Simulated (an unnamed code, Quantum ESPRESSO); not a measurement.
# 1T-PtSe2, 2 layers, AA stacking: the dipole at a withheld member of a series

Method. Quantum ESPRESSO 7.5, PBE, GBRV ultrasoft. Cell and atoms are relaxed without a field with a D3(BJ) correction and then held. Sawtooth field with dipole correction, 17 Å of vacuum in the starting cell, Fermi-Dirac smearing of 0.002 Ry; bands along a path at each field. The series steps the field along the normal.

| field along the normal | dipole (e Å) |
| --- | --- |
| 0 V/Å | −0.000 |
| 0.05 V/Å | 0.032 |
| 0.1 V/Å | 0.065 |
| 0.2 V/Å | 0.130 |
| 0.4 V/Å | 0.259 |

One more run was made and is withheld. What is the dipole at 0.3 V/Å?

**Fit.** The rows at 0.2 V/Å and 0.4 V/Å give a slope of (0.259 − (0.130))/(0.4 − (0.2)) = 0.645, so a straight line gives 0.195 e Å. A parabola through these and the row at 0.1 V/Å gives 0.195 e Å.

**The withheld run.** 0.194 e Å. The line misses by +0.001 and the parabola by +0.001 e Å. Both misses are under 5 % of the step from the nearer row.

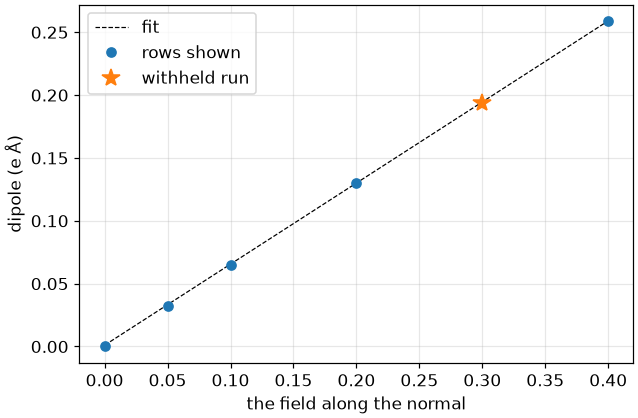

The rows shown, the fit and the withheld run.

**Limits.** Ions are held; semilocal gaps are too small; in strong fields empty levels can belong to the vacuum; one stacking. Members without a usable value, or on the other side of zero field or charge, are not listed.

Measured cost of this study's runs, whether or not they are used above (PBE, PtSe2, 6 atoms), all on 4 MPI ranks of Arm Neoverse V1, shared host:

| program | run | k-mesh | cutoff | runs | wall time |
| --- | --- | --- | --- | --- | --- |
| Quantum ESPRESSO's pw.x | SCF | 12×12×1 | 40 Ry | 11 | 3 to 4.6 min each |
| Quantum ESPRESSO's pp.x | post-processing | – | – | 11 | 1.1 s each |
| Quantum ESPRESSO's pw.x | bands at fixed density | – | 40 Ry | 11 | 61 to 63 s each |

Each time is that of one step. Some steps read the files of earlier runs, which need not all be listed here.
